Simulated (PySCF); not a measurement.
CH4Si: molecular dynamics

- system: CH4Si, SMILES C[SiH]
- method: HF/6-31G**, RHF (PySCF 2.14.0)

The geometry comes from this level: embedded from SMILES, force field.

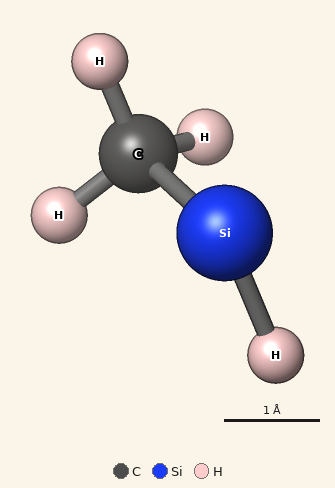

Figure 1. The input geometry (ball-and-stick view, seen at an oblique angle). Bond lengths as drawn: C–H 1.11 Å, C–Si 1.87 Å and H–Si 1.47 Å.

Summary

```tsv
quantity	value
outcome	finished
trajectory	15 frames kept, 7.01 fs
basis functions (step not recorded)	52
hardware	1 thread of Intel Xeon @ 2.70GHz, 189 GiB of memory available, shared host
wall time	8.4 s
peak memory	0.2 GiB
```

Notes

So short a trajectory is not equilibrated.

Input file (job.py)
```python
import numpy
from pyscf import gto, scf
from pyscf import md
from rdkit import Chem
from rdkit.Chem import AllChem

rd = Chem.AddHs(Chem.MolFromSmiles('C[SiH]'))
AllChem.EmbedMolecule(rd, randomSeed=34)
AllChem.UFFOptimizeMolecule(rd)
xyz = rd.GetConformer().GetPositions()
geom = [(a.GetSymbol(), tuple(x)) for a, x in zip(rd.GetAtoms(), xyz)]
for s, x in geom:
    print('%-2s %12.6f %12.6f %12.6f' % (s, *x))

mol = gto.Mole()
mol.atom = geom
mol.charge = 0
mol.verbose = 0
mol.basis = '6-31g**'
mol.max_memory = 1860
mol.build()

hf = scf.RHF(mol)
hf = hf.density_fit(auxbasis='def2-universal-jkfit')
veloc = md.distributions.MaxwellBoltzmannVelocity(mol, T=200, rng=numpy.random.default_rng(34))
frames = []
dyn = md.integrators.VelocityVerlet(hf.nuc_grad_method().as_scanner(), dt=20.7, steps=15, veloc=veloc, incore_anyway=True, frames=frames)
dyn.run()
print('time (au)  E_pot  E_kin  E_tot')
for f in frames:
    print('%8.1f %15.8f %12.8f %15.8f' % (f.time, f.epot, f.ekin, f.etot))
```

Run as:
```bash
OMP_NUM_THREADS=1 python job.py
```

Output
```
[02:22:26] UFFTYPER: Unrecognized charge state for atom: 1
[02:22:26] UFFTYPER: Unrecognized charge state for atom: 1
C     -0.566183    -0.003359    -0.044924
Si     1.156039    -0.717334    -0.139709
H     -1.303477    -0.774667    -0.348524
H     -0.775667     0.319506     0.995559
H     -0.642377     0.869493    -0.725406
H      2.131666     0.306361     0.263004
         x                y                z
0 C    -1.0699317217    -0.0063478568    -0.0848936830
1 Si     2.1845961586    -1.3555639211    -0.2640117783
2 H    -2.4632142758    -1.4639082649    -0.6586143252
3 H    -1.4657982322     0.6037782479     1.8813338882
4 H    -1.2139172312     1.6431028732    -1.3708188241
5 H     4.0282653023     0.5789389217     0.4970047225
         x                y                z
0 C    -0.0000067935    -0.0002140154     0.0004379937
1 Si     0.0000536922     0.0000717176    -0.0000231716
2 H     0.0000342236     0.0001977204     0.0001145583
3 H    -0.0003577626     0.0003609132     0.0002879431
4 H    -0.0000694396    -0.0004223079    -0.0005163251
5 H    -0.0005918698     0.0001624244    -0.0002060368
         x                y                z
0 C    -1.0701932498    -0.0106512759    -0.0757960943
1 Si     2.1857515238    -1.3542484385    -0.2645420597
2 H    -2.4612318162    -1.4582022222    -0.6556287199
3 H    -1.4734977880     0.6112574938     1.8856477041
4 H    -1.2158758511     1.6334312373    -1.3802177158
5 H     4.0157745256     0.5847942014     0.4935179846
         x                y                z
0 C    -0.0000182808    -0.0002003107     0.0004402639
1 Si     0.0000577605     0.0000552803    -0.0000281403
2 H     0.0001496964     0.0003418805     0.0001745679
3 H    -0.0003851439     0.0003608091     0.0001267403
4 H    -0.0001160470    -0.0005183859    -0.0003821210
5 H    -0.0006095122     0.0004075639    -0.0001281493
         x                y                z
0 C    -1.0706885457    -0.0146407215    -0.0666667596
1 Si     2.1869874419    -1.3532753183    -0.2651767866
2 H    -2.4570168429    -1.4497544139    -0.6513872162
3 H    -1.4817431910     0.6187157427     1.8865809349
4 H    -1.2187215766     1.6216416957    -1.3866386355
5 H     4.0030314981     0.5958120664     0.4916993433
         x                y                z
0 C    -0.0000289045    -0.0001838550     0.0004411116
1 Si     0.0000615671     0.0000388118    -0.0000331983
2 H     0.0002450236     0.0004574640     0.0002336982
3 H    -0.0004110484     0.0003602280    -0.0000330491
4 H    -0.0001550984    -0.0006219228    -0.0002329325
5 H    -0.0006190593     0.0006573223    -0.0000463646
         x                y                z
0 C    -1.0713898967    -0.0182628729    -0.0575340742
1 Si     2.1883004015    -1.3526416302    -0.2659164686
2 H    -2.4510878388    -1.4392632114    -0.6459536129
3 H    -1.4905151926     0.6261709333     1.8842794722
4 H    -1.2222969246     1.6076836325    -1.3898611202
5 H     3.9901454716     0.6120073463     0.4915984907
         x                y                z
0 C    -0.0000377634    -0.0001650699     0.0004406564
1 Si     0.0000653007     0.0000226633    -0.0000382122
2 H     0.0003111159     0.0005349930     0.0002877598
3 H    -0.0004365968     0.0003618795    -0.0001803567
4 H    -0.0001866007    -0.0007228546    -0.0000776868
5 H    -0.0006262648     0.0009036801     0.0000362400
         x                y                z
0 C    -1.0722519492    -0.0214746149    -0.0484235837
1 Si     2.1896908922    -1.3523370578    -0.2667587712
2 H    -2.4441366438    -1.4276057030    -0.6394739593
3 H    -1.4998182971     0.6336975559     1.8791141675
4 H    -1.2264468448     1.5917155137    -1.3898548704
5 H     3.9771041354     0.6332244232     0.4931996799
         x                y                z
0 C    -0.0000440941    -0.0001445288     0.0004390469
1 Si     0.0000691491     0.0000071874    -0.0000430448
2 H     0.0003407364     0.0005671194     0.0003331944
3 H    -0.0004629182     0.0003684239    -0.0003048157
4 H    -0.0002107806    -0.0008112774     0.0000743645
5 H    -0.0006368344     0.0011384600     0.0001165300
         x                y                z
0 C    -1.0732153927    -0.0242463661    -0.0393575318
1 Si     2.1911631742    -1.3523440724    -0.2676985247
2 H    -2.4369813522    -1.4157844698    -0.6321593628
3 H    -1.5096800080     0.6414236810     1.8716601013
4 H    -1.2310232395     1.5740967473    -1.3867824303
5 H     3.9637805268     0.6591395906     0.4964228333
         x                y                z
0 C    -0.0000473580    -0.0001229782     0.0004364467
1 Si     0.0000732796    -0.0000072817    -0.0000475636
2 H     0.0003294049     0.0005495622     0.0003675060
3 H    -0.0004910439     0.0003822586    -0.0003974026
4 H    -0.0002280786    -0.0008779090     0.0002140416
5 H    -0.0006558789     0.0013538708     0.0001915293
         x                y                z
0 C    -1.0742125695    -0.0265659121    -0.0303546921
1 Si     2.1927246683    -1.3526385185    -0.2687279050
2 H    -2.4304992808    -1.4048538259    -0.6242592129
3 H    -1.5201475126     0.6495230617     1.8626616990
4 H    -1.2358892974     1.5553700821    -1.3809935467
5 H     3.9499507477     0.6892746751     0.5011289934
         x                y                z
0 C    -0.0000473330    -0.0001013534     0.0004330218
1 Si     0.0000778234    -0.0000204462    -0.0000516481
2 H     0.0002763238     0.0004820558     0.0003897112
3 H    -0.0005217625     0.0004052552    -0.0004511612
4 H    -0.0002391328    -0.0009145780     0.0003326778
5 H    -0.0006874577     0.0015430122     0.0002586113
         x                y                z
0 C    -1.0751749774    -0.0284423974    -0.0214304306
1 Si     2.1943850641    -1.3531905471    -0.2698367580
2 H    -2.4255415457    -1.3958273585    -0.6160253180
3 H    -1.5312809739     0.6582012445     1.8529820283
4 H    -1.2409233385     1.5362332183    -1.3730095694
5 H     3.9353197775     0.7230202976     0.5071293407
         x                y                z
0 C    -0.0000441917    -0.0000807640     0.0004289322
1 Si     0.0000828650    -0.0000320598    -0.0000551963
2 H     0.0001850767     0.0003690524     0.0004006933
3 H    -0.0005554397     0.0004384535    -0.0004619718
4 H    -0.0002447428    -0.0009147984     0.0004226633
5 H    -0.0007342777     0.0017002720     0.0003156426
         x                y                z
0 C    -1.0760421051    -0.0299095415    -0.0125968987
1 Si     2.1961552781    -1.3539657947    -0.2710130301
2 H    -2.4228371073    -1.3895750545    -0.6076705085
3 H    -1.5431427161     0.6676750381     1.8435360650
4 H    -1.2460216505     1.5174974270    -1.3634952879
5 H     3.9195516507     0.7596659376     0.5141965952
         x                y                z
0 C    -0.0000385375    -0.0000624224     0.0004243286
1 Si     0.0000884380    -0.0000419357    -0.0000581280
2 H     0.0000637824     0.0002198601     0.0004033014
3 H    -0.0005918154     0.0004817517    -0.0004292573
4 H    -0.0002458039    -0.0008744434     0.0004781153
5 H    -0.0007975763     0.0018215726     0.0003610660
         x                y                z
0 C    -1.0767704304    -0.0310266854    -0.0038632280
1 Si     2.1980463982    -1.3549266847    -0.2722432557
2 H    -2.4229009530    -1.3867251495    -0.5993286417
3 H    -1.5557821303     0.6781457651     1.8352107760
4 H    -1.2510996191     1.5000312632    -1.3532155952
5 H     3.9023001182     0.7984334041     0.5220774729
         x                y                z
0 C    -0.0000313741    -0.0000475051     0.0004193535
1 Si     0.0000945277    -0.0000499502    -0.0000603872
2 H    -0.0000755528     0.0000479548     0.0004020667
3 H    -0.0006298175     0.0005336565    -0.0003564474
4 H    -0.0002432075    -0.0007924641     0.0004956365
5 H    -0.0008771768     0.0019044565     0.0003939226
         x                y                z
0 C    -1.0773409949    -0.0318762536     0.0047643346
1 Si     2.2000687261    -1.3560337327    -0.2735130593
2 H    -2.4259649920    -1.3875897249    -0.5910249469
3 H    -1.5692171604     0.6897684180     1.8287791422
4 H    -1.2560904412     1.4846894122    -1.3429759387
5 H     3.8832365325     0.8385104379     0.5305049899
         x                y                z
0 C    -0.0000239996    -0.0000369614     0.0004141422
1 Si     0.0001010770    -0.0000560405    -0.0000619415
2 H    -0.0002185278    -0.0001305709     0.0004025133
3 H    -0.0006674508     0.0005911842    -0.0002509975
4 H    -0.0002377146    -0.0006715164     0.0004750390
5 H    -0.0009716747     0.0019480295     0.0004138218
         x                y                z
0 C    -1.0777640147    -0.0325568889     0.0132822570
1 Si     2.2022309864    -1.3572467605    -0.2748076348
2 H    -2.4319480020    -1.3921307837    -0.5826645900
3 H    -1.5834145924     0.7026207893     1.8248194811
4 H    -1.2609410032     1.4722304851    -1.3335489813
5 H     3.8620727848     0.8790818246     0.5392096958
         x                y                z
0 C    -0.0000178402    -0.0000313179     0.0004088148
1 Si     0.0001079954    -0.0000601986    -0.0000627806
2 H    -0.0003504117    -0.0002991504     0.0004101949
3 H    -0.0007018228     0.0006499918    -0.0001238034
4 H    -0.0002298246    -0.0005182819     0.0004198334
5 H    -0.0010787008     0.0019527989     0.0004208766
         x                y                z
0 C    -1.0780795812    -0.0331728130     0.0216892664
1 Si     2.2045397369    -1.3585259561    -0.2761121767
2 H    -2.4404720353    -1.3999745511    -0.5740428788
3 H    -1.5982726228     0.7166780793     1.8236536829
4 H    -1.2656051797     1.4632325398    -1.3255948339
5 H     3.8385783192     0.9193563132     0.5479292820
         x                y                z
0 C    -0.0000142609    -0.0000305432     0.0004034569
1 Si     0.0001151688    -0.0000624635    -0.0000629134
2 H    -0.0004582722    -0.0004429626     0.0004297143
3 H    -0.0007293498     0.0007047767     0.0000120042
4 H    -0.0002196798    -0.0003432603     0.0003372452
5 H    -0.0011952057     0.0019204529     0.0004156196
         x                y                z
0 C    -1.0783544169    -0.0338213754     0.0299853720
1 Si     2.2069989727    -1.3598327501    -0.2774122497
2 H    -2.4509204731    -1.4104694356    -0.5648744171
3 H    -1.6136096752     0.7317985430     1.8253164556
4 H    -1.2700357460     1.4580195069    -1.3195870282
5 H     3.8125912691     0.9585885751     0.5564163460
         x                y                z
0 C    -0.0000143940    -0.0000340281     0.0003980946
1 Si     0.0001224678    -0.0000629118    -0.0000623650
2 H    -0.0005326315    -0.0005506863     0.0004639915
3 H    -0.0007461367     0.0007499012     0.0001427134
4 H    -0.0002070471    -0.0001598891     0.0002375895
5 H    -0.0013177262     0.0018536209     0.0003989150
         x                y                z
0 C    -1.0786754925    -0.0345815762     0.0381703808
1 Si     2.2096099022    -1.3611305064    -0.2786940894
2 H    -2.4625229786    -1.4227729643    -0.5548336317
3 H    -1.6291626841     0.7477239873     1.8295620174
4 H    -1.2741769299     1.4566131316    -1.3157586268
5 H     3.7840244561     0.9960962174     0.5644443616
         x                y                z
0 C    -0.0000190180    -0.0000406945     0.0003926786
1 Si     0.0001297557    -0.0000616497    -0.0000611736
2 H    -0.0005683204    -0.0006154502     0.0005139356
3 H    -0.0007484648     0.0007801262     0.0002557990
4 H    -0.0001914035     0.0000169602     0.0001330097
5 H    -0.0014426070     0.0017556480     0.0003718774
time (au)  E_pot  E_kin  E_tot
     0.0   -329.04424321   0.00397860   -329.04026462
    20.7   -329.04433835   0.00407451   -329.04026384
    41.4   -329.04468774   0.00442128   -329.04026646
    62.1   -329.04525053   0.00497876   -329.04027178
    82.8   -329.04594383   0.00566551   -329.04027832
   103.5   -329.04666593   0.00638167   -329.04028426
   124.2   -329.04732495   0.00703693   -329.04028802
   144.9   -329.04786308   0.00757420   -329.04028887
   165.6   -329.04826748   0.00798025   -329.04028723
   186.3   -329.04856403   0.00827966   -329.04028437
   207.0   -329.04879767   0.00851588   -329.04028179
   227.7   -329.04900893   0.00872830   -329.04028063
   248.4   -329.04921626   0.00893498   -329.04028128
   269.1   -329.04940982   0.00912645   -329.04028337
   289.8   -329.04955733   0.00927140   -329.04028593
```

Trajectory as extended XYZ (Å, eV, eV/Å), 15 frames, from step=0 to step=14
```
6
Properties=species:S:1:pos:R:3 step=0 time_fs=0.0 energy=-8953.74999
C    -0.5662   -0.0034   -0.0449
Si    1.1560   -0.7173   -0.1397
H    -1.3035   -0.7747   -0.3485
H    -0.7757    0.3195    0.9956
H    -0.6424    0.8695   -0.7254
H     2.1317    0.3064    0.2630
6
Properties=species:S:1:pos:R:3 step=1 time_fs=0.5 energy=-8953.75258
C    -0.5663   -0.0056   -0.0401
Si    1.1566   -0.7166   -0.1400
H    -1.3024   -0.7716   -0.3469
H    -0.7797    0.3235    0.9978
H    -0.6434    0.8644   -0.7304
H     2.1251    0.3095    0.2612
6
Properties=species:S:1:pos:R:3 step=2 time_fs=1.0 energy=-8953.76209
C    -0.5666   -0.0077   -0.0353
Si    1.1573   -0.7161   -0.1403
H    -1.3002   -0.7672   -0.3447
H    -0.7841    0.3274    0.9983
H    -0.6449    0.8581   -0.7338
H     2.1183    0.3153    0.2602
6
Properties=species:S:1:pos:R:3 step=3 time_fs=1.5 energy=-8953.77740
C    -0.5670   -0.0097   -0.0304
Si    1.1580   -0.7158   -0.1407
H    -1.2971   -0.7616   -0.3418
H    -0.7887    0.3314    0.9971
H    -0.6468    0.8508   -0.7355
H     2.1115    0.3239    0.2601
6
Properties=species:S:1:pos:R:3 step=4 time_fs=2.0 energy=-8953.79627
C    -0.5674   -0.0114   -0.0256
Si    1.1587   -0.7156   -0.1412
H    -1.2934   -0.7555   -0.3384
H    -0.7937    0.3353    0.9944
H    -0.6490    0.8423   -0.7355
H     2.1046    0.3351    0.2610
6
Properties=species:S:1:pos:R:3 step=5 time_fs=2.5 energy=-8953.81592
C    -0.5679   -0.0128   -0.0208
Si    1.1595   -0.7156   -0.1417
H    -1.2896   -0.7492   -0.3345
H    -0.7989    0.3394    0.9904
H    -0.6514    0.8330   -0.7339
H     2.0975    0.3488    0.2627
6
Properties=species:S:1:pos:R:3 step=6 time_fs=3.0 energy=-8953.83385
C    -0.5684   -0.0141   -0.0161
Si    1.1603   -0.7158   -0.1422
H    -1.2862   -0.7434   -0.3303
H    -0.8044    0.3437    0.9857
H    -0.6540    0.8231   -0.7308
H     2.0902    0.3647    0.2652
6
Properties=species:S:1:pos:R:3 step=7 time_fs=3.5 energy=-8953.84850
C    -0.5690   -0.0151   -0.0113
Si    1.1612   -0.7161   -0.1428
H    -1.2835   -0.7386   -0.3260
H    -0.8103    0.3483    0.9806
H    -0.6567    0.8129   -0.7266
H     2.0825    0.3826    0.2684
6
Properties=species:S:1:pos:R:3 step=8 time_fs=4.0 energy=-8953.85950
C    -0.5694   -0.0158   -0.0067
Si    1.1622   -0.7165   -0.1434
H    -1.2821   -0.7353   -0.3216
H    -0.8166    0.3533    0.9756
H    -0.6594    0.8030   -0.7215
H     2.0741    0.4020    0.2721
6
Properties=species:S:1:pos:R:3 step=9 time_fs=4.5 energy=-8953.86757
C    -0.5698   -0.0164   -0.0020
Si    1.1632   -0.7170   -0.1441
H    -1.2821   -0.7338   -0.3172
H    -0.8233    0.3589    0.9712
H    -0.6621    0.7938   -0.7161
H     2.0650    0.4225    0.2763
6
Properties=species:S:1:pos:R:3 step=10 time_fs=5.0 energy=-8953.87393
C    -0.5701   -0.0169    0.0025
Si    1.1642   -0.7176   -0.1447
H    -1.2838   -0.7343   -0.3128
H    -0.8304    0.3650    0.9677
H    -0.6647    0.7857   -0.7107
H     2.0549    0.4437    0.2807
6
Properties=species:S:1:pos:R:3 step=11 time_fs=5.5 energy=-8953.87968
C    -0.5703   -0.0172    0.0070
Si    1.1654   -0.7182   -0.1454
H    -1.2869   -0.7367   -0.3083
H    -0.8379    0.3718    0.9657
H    -0.6673    0.7791   -0.7057
H     2.0437    0.4652    0.2853
6
Properties=species:S:1:pos:R:3 step=12 time_fs=6.0 energy=-8953.88532
C    -0.5705   -0.0176    0.0115
Si    1.1666   -0.7189   -0.1461
H    -1.2914   -0.7408   -0.3038
H    -0.8458    0.3792    0.9650
H    -0.6697    0.7743   -0.7015
H     2.0313    0.4865    0.2900
6
Properties=species:S:1:pos:R:3 step=13 time_fs=6.5 energy=-8953.89058
C    -0.5706   -0.0179    0.0159
Si    1.1679   -0.7196   -0.1468
H    -1.2970   -0.7464   -0.2989
H    -0.8539    0.3873    0.9659
H    -0.6721    0.7716   -0.6983
H     2.0175    0.5073    0.2944
6
Properties=species:S:1:pos:R:3 step=14 time_fs=7.0 energy=-8953.89460
C    -0.5708   -0.0183    0.0202
Si    1.1693   -0.7203   -0.1475
H    -1.3031   -0.7529   -0.2936
H    -0.8621    0.3957    0.9682
H    -0.6743    0.7708   -0.6963
H     2.0024    0.5271    0.2987
```

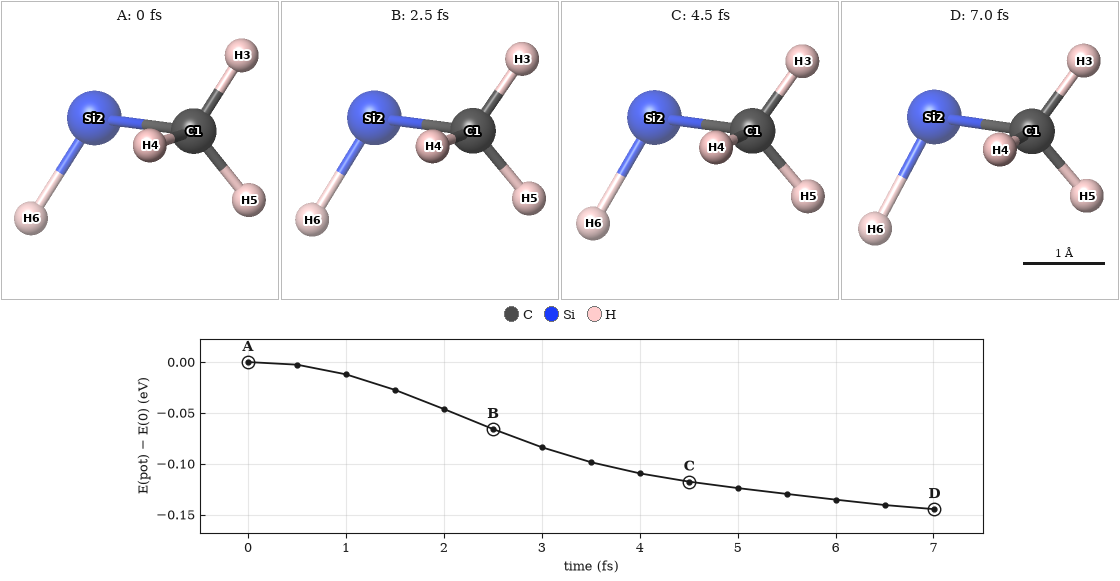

Figure 2. Frames of the molecular dynamics (ball-and-stick, seen at a tilt) above the curves, on which the letters mark them. The trajectory kept here has 15 frames over 7.01 fs. The potential energy ends 0.145 eV below its first value. After an unweighted best fit of the last frame on the first, the root-mean-square displacement is 0.08 Å.
